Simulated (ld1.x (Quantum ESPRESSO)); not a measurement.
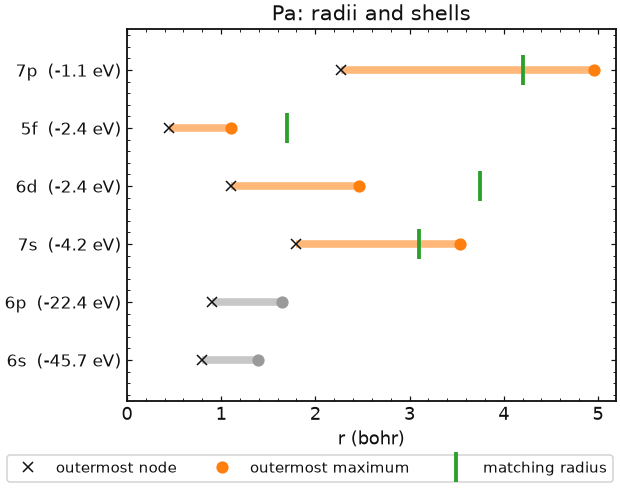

*Outer shells of the all-electron reference atom: each bar runs from the outermost node (or the nucleus) to the outermost maximum of u(r); the tick is the radius chosen for the pseudo-wave. Shells without a tick have no pseudo-wave of their own. Levels, nodes and maxima are from ld1.x, scalar-relativistic.*

- Radii against the shells: 7s: 3.10 bohr, between node and maximum; 6d: 3.75 bohr, outside the maximum; 5f: 1.70 bohr, outside the maximum; 7p: 4.20 bohr, between node and maximum.

# Pa: pseudopotential generation (part 1 of 2)

System: protactinium (Pa, Z = 91), core [Rn], reference valence 5f2 6d1 7s2 7p0, valence charge 5.
Method: TM potential, PBEsol, scalar-relativistic, made with ld1.x (Quantum ESPRESSO) 7.5.

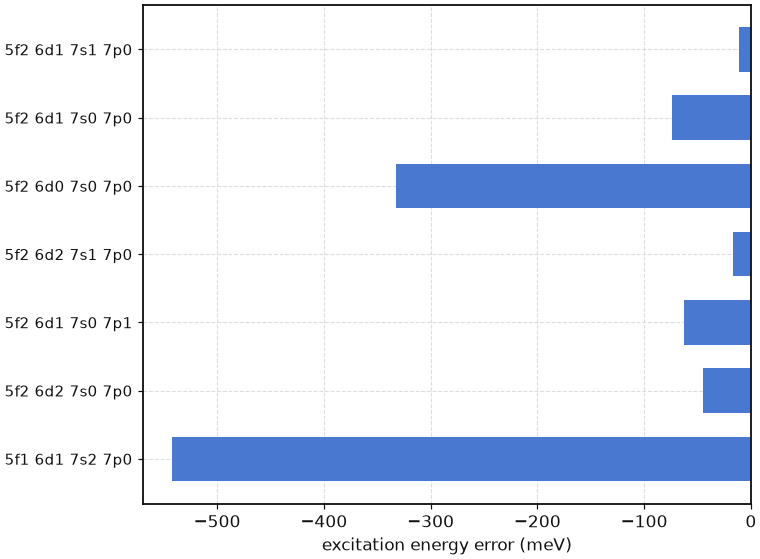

*Errors, all-electron minus pseudo, of the energies of valence configurations relative to the unpolarised reference 5f2 6d1 7s2 7p0.*

- Worst configuration: 5f1 6d1 7s2 7p0 (charge +1): the error is -542 meV on an all-electron energy of +7.35 eV relative to the reference, or 7.4 %.
- Errors in meV: 5f2 6d1 7s1 7p0: -11; 5f2 6d1 7s0 7p0: -74; 5f2 6d0 7s0 7p0: -333; 5f2 6d2 7s1 7p0: -17; 5f2 6d1 7s0 7p1: -62; 5f2 6d2 7s0 7p0: -45; 5f1 6d1 7s2 7p0: -542. The potential isn't sound: its ghost test gives ghost states below the valence levels: s at -259.7 eV, p at -154.4 eV, s at -49.5 eV, p at -6.9 eV.

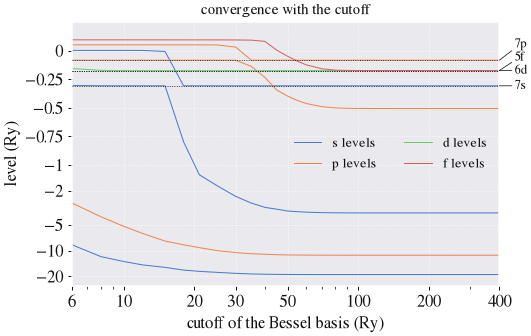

*The pseudo-atom Hamiltonian at the reference potential is diagonalised in spherical Bessel functions (20 bohr box) up to the cutoff. Curves: the lowest levels of each channel that holds a bound state. Dotted lines: the all-electron valence levels.*

- Ghost states: below the valence levels: s at -259.7 eV, p at -154.4 eV, s at -49.5 eV, p at -6.9 eV. A ghost is a state of the pseudo-atom that lies below a valence level of its channel, or is bound in a channel without one, and matches no all-electron valence level; bound levels above the valence ones can be real empty states. In Ry: s -19.09, p -11.35, s -3.64, p -0.51.
- All-electron valence levels: 7s: -0.31 Ry; 7p: -0.08 Ry; 6d: -0.18 Ry; 5f: -0.17 Ry.
- Onset of the ghost: the lowest s curve lies clearly below the lowest valence level of its channel already at the lowest cutoff, 6 Ry, and ends at -19.09 Ry.

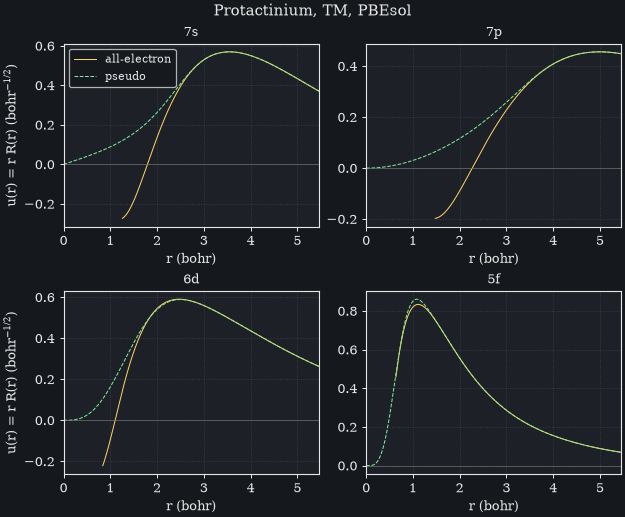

*Partial waves u(r) = r R(r), all-electron (solid) and pseudo (dashed). The innermost oscillations of some all-electron curves aren't drawn. Reference configuration 5f2 6d1 7s2 7p0.*

- Matching radii: 7s at 3.10 bohr; 7p at 4.20 bohr; 6d at 3.75 bohr; 5f at 1.70 bohr. The curves merge smoothly, so the plot gives these only roughly.
- Nodes of the pseudo-waves: 7s has no node; 7p has no node; 6d has no node; 5f has no node.

Input and output of the run follow.

## Input
```
 &input
   title='Pa', zed=91., rel=1, dft='PBESOL', iswitch=3,
   config='[Rn] 5f2 6d1 7s2 7p0',
   nld=4, rlderiv=4.55, eminld=-2.0, emaxld=5.0, deld=0.02
 /
 &inputp
   pseudotype=2, tm=.true., lloc=-1, rcloc=1.40,
   nlcc=.true., rcore=1.20,
   file_pseudopw='Pa.UPF', file_wfcaegen='ae.wfc', file_wfcncgen='nc.wfc', file_beta='beta', file_chi='chi'
 /
4
7S  1  0   2.00   0.00  3.10  3.10  0.0
7P  2  1   0.00   0.00  4.20  4.20  0.0
6D  3  2   1.00   0.00  3.75  3.75  0.0
5F  4  3   2.00   0.00  1.70  1.70  0.0
 &test
   configts(1)='5f2 6d1 7s2 7p0'
 /
```

## Input of the test run
```
 &input
   title='Pa', zed=91., rel=1, dft='PBESOL', iswitch=2,
   config='[Rn] 5f2 6d1 7s2 7p0'
 /
 &test
   file_pseudo='Pa.UPF', nconf=8,
   configts(1)='5f2 6d1 7s2 7p0',
   configts(2)='5f2 6d1 7s1 7p0',
   configts(3)='5f2 6d1 7s0 7p0',
   configts(4)='5f2 6d0 7s0 7p0',
   configts(5)='5f2 6d2 7s1 7p0',
   configts(6)='5f2 6d1 7s0 7p1',
   configts(7)='5f2 6d2 7s0 7p0',
   configts(8)='5f1 6d1 7s2 7p0'
 /
```

Command:
```bash
ld1.x < Pa.in > Pa.out
```

## Output
```
     Program LD1 v.7.5
     --------------------------- All-electron run ----------------------------

     Pa
     scalar relativistic calculation

     atomic number is 91.00
     dft =PBESOL   lsd =0 sic =0 latt =0  beta=0.20 tr2=1.0E-14
     Exchange-correlation= PBESOL
                           (   1   4  10   8   0   0   0)
     mesh =1291 r(mesh) = 100.90107 a.u. xmin = -7.00 dx = 0.01250
     1 Ry =  13.60569312 eV, c = 137.03599908

     n l     nl                  e(Ry)          e(Ha)          e(eV)
     1 0     1S 1( 2.00)     -8306.6738     -4153.3369   -113018.0546
     2 0     2S 1( 2.00)     -1546.6387      -773.3194    -21043.0918
     2 1     2P 1( 6.00)     -1289.0228      -644.5114    -17538.0481
     3 0     3S 1( 2.00)      -388.9620      -194.4810     -5292.0981
     3 1     3P 1( 6.00)      -317.2884      -158.6442     -4316.9280
     4 0     4S 1( 2.00)       -98.3342       -49.1671     -1337.9051
     4 1     4P 1( 6.00)       -74.9228       -37.4614     -1019.3768
     3 2     3D 1(10.00)      -254.2390      -127.1195     -3459.0985
     5 0     5S 1( 2.00)       -21.6541       -10.8270      -294.6188
     5 1     5P 1( 6.00)       -14.4673        -7.2336      -196.8370
     4 2     4D 1(10.00)       -51.0673       -25.5336      -694.8056
     6 0     6S 1( 2.00)        -3.3612        -1.6806       -45.7310
     5 2     5D 1(10.00)        -6.8405        -3.4202       -93.0693
     4 3     4F 1(14.00)       -25.6439       -12.8220      -348.9032
     6 1     6P 1( 6.00)        -1.6475        -0.8238       -22.4156
     5 3     5F 1( 2.00)        -0.1744        -0.0872        -2.3722
     6 2     6D 1( 1.00)        -0.1754        -0.0877        -2.3861
     7 0     7S 1( 2.00)        -0.3082        -0.1541        -4.1937
     7 1     7P 1( 0.00)        -0.0839        -0.0420        -1.1416

     final scf error:  7.8E-15 reached in  28 iterations

     Etot =  -54398.430886 Ry,  -27199.215443 Ha, -740128.357012 eV

     Ekin =   63764.280389 Ry,   31882.140194 Ha,  867557.231181 eV
     Encl = -137541.827958 Ry,  -68770.913979 Ha,-1871351.902767 eV
     Eh   =   20291.164411 Ry,   10145.582206 Ha,  276075.356088 eV
     Exc  =    -912.047729 Ry,    -456.023864 Ha,  -12409.041513 eV

     normalization and overlap integrals

     s(1S/1S) =  1.000000  <r> =   0.0139  <r2> =    0.0003  r(max) =   0.0082
     s(2S/2S) =  1.000000  <r> =   0.0582  <r2> =    0.0040  r(max) =   0.0492
     s(2P/2P) =  1.000000  <r> =   0.0541  <r2> =    0.0036  r(max) =   0.0419
     s(3S/3S) =  1.000000  <r> =   0.1502  <r2> =    0.0259  r(max) =   0.1390
     s(3P/3P) =  1.000000  <r> =   0.1543  <r2> =    0.0276  r(max) =   0.1407
     s(4S/4S) =  1.000000  <r> =   0.3259  <r2> =    0.1198  r(max) =   0.3093
     s(4P/4P) =  1.000000  <r> =   0.3507  <r2> =    0.1396  r(max) =   0.3293
     s(3D/3D) =  1.000000  <r> =   0.1403  <r2> =    0.0230  r(max) =   0.1152
     s(5S/5S) =  1.000000  <r> =   0.6817  <r2> =    0.5193  r(max) =   0.6467
     s(5P/5P) =  1.000000  <r> =   0.7680  <r2> =    0.6618  r(max) =   0.7147
     s(4D/4D) =  1.000000  <r> =   0.3643  <r2> =    0.1527  r(max) =   0.3334
     s(6S/6S) =  1.000000  <r> =   1.5082  <r2> =    2.5405  r(max) =   1.3863
     s(5D/5D) =  1.000000  <r> =   0.9068  <r2> =    0.9342  r(max) =   0.8201
     s(4F/4F) =  1.000000  <r> =   0.3623  <r2> =    0.1539  r(max) =   0.2906
     s(6P/6P) =  1.000000  <r> =   1.8638  <r2> =    3.9125  r(max) =   1.6514
     s(5F/5F) =  1.000000  <r> =   1.6146  <r2> =    3.3718  r(max) =   1.1070
     s(6D/6D) =  1.000000  <r> =   3.3272  <r2> =   13.2549  r(max) =   2.4636
     s(7S/7S) =  1.000000  <r> =   4.1152  <r2> =   19.1192  r(max) =   3.5400
     s(7P/7P) =  1.000000  <r> =   6.0870  <r2> =   42.6001  r(max) =   4.9612

     ------------------------ End of All-electron run ------------------------

     --------------------- Generating NC pseudopotential ---------------------

      Generating local potential from pseudized AE potential:
      Matching radius rcloc =   1.4000

      Local pseudo, rcloc= 1.404 Estimated cut-off energy=    12.63 Ry

      Computing core charge for nlcc:

       r > 1.21 : true rho core
       r < 1.21 : rho core = a sin(br)/r    a=  16.13  b=   2.03

      Integrated core pseudo-charge :  18.71

      Wfc   7S  rcut= 3.124  Using Troullier-Martins method

      Wfc   7P  rcut= 4.217  Using Troullier-Martins method

      Wfc   6D  rcut= 3.722  Using Troullier-Martins method

      Wfc   5F  rcut= 1.715  Using Troullier-Martins method

     ------------------- End of pseudopotential generation -------------------

     --------------------------- All-electron run ----------------------------

     Pa
     scalar relativistic calculation

     atomic number is 91.00
     dft =PBESOL   lsd =0 sic =0 latt =0  beta=0.20 tr2=1.0E-14
     Exchange-correlation= PBESOL
                           (   1   4  10   8   0   0   0)
     mesh =1291 r(mesh) = 100.90107 a.u. xmin = -7.00 dx = 0.01250
     1 Ry =  13.60569312 eV, c = 137.03599908

     n l     nl                  e(Ry)          e(Ha)          e(eV)
     1 0     1S 1( 2.00)     -8306.6738     -4153.3369   -113018.0546
     2 0     2S 1( 2.00)     -1546.6387      -773.3194    -21043.0918
     2 1     2P 1( 6.00)     -1289.0228      -644.5114    -17538.0481
     3 0     3S 1( 2.00)      -388.9620      -194.4810     -5292.0981
     3 1     3P 1( 6.00)      -317.2884      -158.6442     -4316.9280
     4 0     4S 1( 2.00)       -98.3342       -49.1671     -1337.9051
     4 1     4P 1( 6.00)       -74.9228       -37.4614     -1019.3768
     3 2     3D 1(10.00)      -254.2390      -127.1195     -3459.0985
     5 0     5S 1( 2.00)       -21.6541       -10.8270      -294.6188
     5 1     5P 1( 6.00)       -14.4673        -7.2336      -196.8370
     4 2     4D 1(10.00)       -51.0673       -25.5336      -694.8056
     6 0     6S 1( 2.00)        -3.3612        -1.6806       -45.7310
     5 2     5D 1(10.00)        -6.8405        -3.4202       -93.0693
     4 3     4F 1(14.00)       -25.6439       -12.8220      -348.9032
     6 1     6P 1( 6.00)        -1.6475        -0.8238       -22.4156
     5 3     5F 1( 2.00)        -0.1744        -0.0872        -2.3722
     6 2     6D 1( 1.00)        -0.1754        -0.0877        -2.3861
     7 0     7S 1( 2.00)        -0.3082        -0.1541        -4.1937
     7 1     7P 1( 0.00)        -0.0839        -0.0420        -1.1416

     final scf error:  7.8E-15 reached in  28 iterations

     Etot =  -54398.430886 Ry,  -27199.215443 Ha, -740128.357012 eV

     Ekin =   63764.280389 Ry,   31882.140194 Ha,  867557.231181 eV
     Encl = -137541.827958 Ry,  -68770.913979 Ha,-1871351.902767 eV
     Eh   =   20291.164411 Ry,   10145.582206 Ha,  276075.356088 eV
     Exc  =    -912.047729 Ry,    -456.023864 Ha,  -12409.041513 eV

     normalization and overlap integrals

     s(1S/1S) =  1.000000  <r> =   0.0139  <r2> =    0.0003  r(max) =   0.0082
     s(2S/2S) =  1.000000  <r> =   0.0582  <r2> =    0.0040  r(max) =   0.0492
     s(2P/2P) =  1.000000  <r> =   0.0541  <r2> =    0.0036  r(max) =   0.0419
     s(3S/3S) =  1.000000  <r> =   0.1502  <r2> =    0.0259  r(max) =   0.1390
     s(3P/3P) =  1.000000  <r> =   0.1543  <r2> =    0.0276  r(max) =   0.1407
     s(4S/4S) =  1.000000  <r> =   0.3259  <r2> =    0.1198  r(max) =   0.3093
     s(4P/4P) =  1.000000  <r> =   0.3507  <r2> =    0.1396  r(max) =   0.3293
     s(3D/3D) =  1.000000  <r> =   0.1403  <r2> =    0.0230  r(max) =   0.1152
     s(5S/5S) =  1.000000  <r> =   0.6817  <r2> =    0.5193  r(max) =   0.6467
     s(5P/5P) =  1.000000  <r> =   0.7680  <r2> =    0.6618  r(max) =   0.7147
     s(4D/4D) =  1.000000  <r> =   0.3643  <r2> =    0.1527  r(max) =   0.3334
     s(6S/6S) =  1.000000  <r> =   1.5082  <r2> =    2.5405  r(max) =   1.3863
     s(5D/5D) =  1.000000  <r> =   0.9068  <r2> =    0.9342  r(max) =   0.8201
     s(4F/4F) =  1.000000  <r> =   0.3623  <r2> =    0.1539  r(max) =   0.2906
     s(6P/6P) =  1.000000  <r> =   1.8638  <r2> =    3.9125  r(max) =   1.6514
     s(5F/5F) =  1.000000  <r> =   1.6146  <r2> =    3.3718  r(max) =   1.1070
     s(6D/6D) =  1.000000  <r> =   3.3272  <r2> =   13.2549  r(max) =   2.4636
     s(7S/7S) =  1.000000  <r> =   4.1152  <r2> =   19.1192  r(max) =   3.5400
     s(7P/7P) =  1.000000  <r> =   6.0870  <r2> =   42.6001  r(max) =   4.9612

     ------------------------ End of All-electron run ------------------------

     Computing logarithmic derivative in   4.57410
     Computing logarithmic derivative in   4.57410
     Computing the partial wave expansion
     R is outside the sphere for l=    0 j= 0.00
     R is outside the sphere for l=    1 j= 0.00
     R is outside the sphere for l=    2 j= 0.00
     R is outside the sphere for l=    3 j= 0.00

     ---------------------- Testing the pseudopotential ----------------------

     Pa
     scalar relativistic calculation

     atomic number is 91.00   valence charge is  5.00
     dft =PBESOL   lsd =0 sic =0 latt =0  beta=0.20 tr2=1.0E-14
     mesh =1291 r(mesh) = 100.90107 xmin = -7.00 dx = 0.01250

     n l     nl             e AE (Ry)        e PS (Ry)    De AE-PS (Ry)
     4 3     5F   1( 2.00)       -0.17435       -0.17434       -0.00001
     3 2     6D   1( 1.00)       -0.17537       -0.17537        0.00000
     1 0     7S   1( 2.00)       -0.30823       -0.30823        0.00000
     2 1     7P   1( 0.00)       -0.08391       -0.08391       -0.00000

     eps = 9.4E-16  iter =  4

     Etot =  -54398.430886 Ry,  -27199.215443 Ha, -740128.357012 eV
     Etotps =   -35.179130 Ry,     -17.589565 Ha,    -478.636450 eV

     Ekin =      20.512452 Ry,      10.256226 Ha,     279.086122 eV
     Encl =     -31.836978 Ry,     -15.918489 Ha,    -433.164153 eV
     Ehrt =       7.870372 Ry,       3.935186 Ha,     107.081864 eV
     Ecxc =     -30.981261 Ry,     -15.490630 Ha,    -421.521529 eV
     (Ecc =     -26.435220 Ry,     -13.217610 Ha,    -359.669488 eV)
     Epseu=      -0.743715 Ry,      -0.371857 Ha,     -10.118754 eV

     ---------------------- End of pseudopotential test ----------------------
```

## Output of the test run (extracts)
```
     ---------------------- Testing the pseudopotential ----------------------

     Pa
     scalar relativistic calculation

     atomic number is 91.00   valence charge is  5.00
     dft =PBESOL   lsd =0 sic =0 latt =0  beta=0.20 tr2=1.0E-14
     mesh =1291 r(mesh) = 100.90107 xmin = -7.00 dx = 0.01250

     n l     nl             e AE (Ry)        e PS (Ry)    De AE-PS (Ry)
     4 3     5F   1( 2.00)       -0.17435       -0.17434       -0.00001
     3 2     6D   1( 1.00)       -0.17537       -0.17537        0.00000
     1 0     7S   1( 2.00)       -0.30823       -0.30823        0.00000
     2 1     7P   1( 0.00)       -0.08391       -0.08391        0.00000

     eps = 7.7E-15  iter =  4

     Etot =  -54398.430886 Ry,  -27199.215443 Ha, -740128.357012 eV
     Etotps =   -35.179131 Ry,     -17.589565 Ha,    -478.636459 eV

     Ekin =      20.512450 Ry,      10.256225 Ha,     279.086100 eV
     Encl =     -31.836978 Ry,     -15.918489 Ha,    -433.164146 eV
     Ehrt =       7.870372 Ry,       3.935186 Ha,     107.081867 eV
     Ecxc =     -30.981261 Ry,     -15.490630 Ha,    -421.521528 eV
     (Ecc =     -26.435220 Ry,     -13.217610 Ha,    -359.669488 eV)
     Epseu=      -0.743715 Ry,      -0.371857 Ha,     -10.118751 eV

     ---------------------- End of pseudopotential test ----------------------

     ---------------------- Testing the pseudopotential ----------------------

     Pa
     scalar relativistic calculation

     atomic number is 91.00   valence charge is  5.00
     dft =PBESOL   lsd =0 sic =0 latt =0  beta=0.20 tr2=1.0E-14
     mesh =1291 r(mesh) = 100.90107 xmin = -7.00 dx = 0.01250

     n l     nl             e AE (Ry)        e PS (Ry)    De AE-PS (Ry)
     4 3     5F   1( 2.00)       -0.60999       -0.60758       -0.00241
     3 2     6D   1( 1.00)       -0.57653       -0.57755        0.00101
     1 0     7S   1( 1.00)       -0.67310       -0.67463        0.00153
     2 1     7P   1( 0.00)       -0.38654       -0.38646       -0.00008

     eps = 6.9E-15  iter =  8

     Etot =  -54397.943764 Ry,  -27198.971882 Ha, -740121.729375 eV
     Etotps =   -34.691194 Ry,     -17.345597 Ha,    -471.997743 eV
     dEtot_ae =       0.487122 Ry
     dEtot_ps =       0.487937 Ry,   Delta E=      -0.000814 Ry

     Ekin =      20.782015 Ry,      10.391008 Ha,     282.753725 eV
     Encl =     -29.780739 Ry,     -14.890369 Ha,    -405.187589 eV
     Ehrt =       5.964515 Ry,       2.982257 Ha,      81.151359 eV
     Ecxc =     -30.696463 Ry,     -15.348232 Ha,    -417.646657 eV
     (Ecc =     -26.435220 Ry,     -13.217610 Ha,    -359.669488 eV)
     Epseu=      -0.960523 Ry,      -0.480261 Ha,     -13.068580 eV

     ---------------------- End of pseudopotential test ----------------------

     ---------------------- Testing the pseudopotential ----------------------

     Pa
     scalar relativistic calculation

     atomic number is 91.00   valence charge is  5.00
     dft =PBESOL   lsd =0 sic =0 latt =0  beta=0.20 tr2=1.0E-14
     mesh =1291 r(mesh) = 100.90107 xmin = -7.00 dx = 0.01250

     n l     nl             e AE (Ry)        e PS (Ry)    De AE-PS (Ry)
     4 3     5F   1( 2.00)       -1.10992       -1.11153        0.00161
     3 2     6D   1( 1.00)       -1.02719       -1.03461        0.00742  !
     1 0     7S   1( 0.00)       -1.06861       -1.07669        0.00809  !
     2 1     7P   1( 0.00)       -0.72292       -0.81047        0.08755  !

     eps = 1.1E-16  iter =  7

     Etot =  -54397.075602 Ry,  -27198.537801 Ha, -740109.917429 eV
     Etotps =   -33.818419 Ry,     -16.909209 Ha,    -460.123031 eV
     dEtot_ae =       1.355284 Ry
     dEtot_ps =       1.360712 Ry,   Delta E=      -0.005427 Ry

     Ekin =      21.076267 Ry,      10.538133 Ha,     286.757216 eV
     Encl =     -27.368037 Ry,     -13.684019 Ha,    -372.361114 eV
     Ehrt =       4.225995 Ry,       2.112997 Ha,      57.497585 eV
     Ecxc =     -30.380973 Ry,     -15.190486 Ha,    -413.354192 eV
     (Ecc =     -26.435220 Ry,     -13.217610 Ha,    -359.669488 eV)
     Epseu=      -1.371670 Ry,      -0.685835 Ha,     -18.662526 eV

     ---------------------- End of pseudopotential test ----------------------
```

(Continued in part 2.) Outcome of the run: generated, with a ghost state.

Timing: the calculation behind this needed 2.3 s on one thread (processor not recorded).
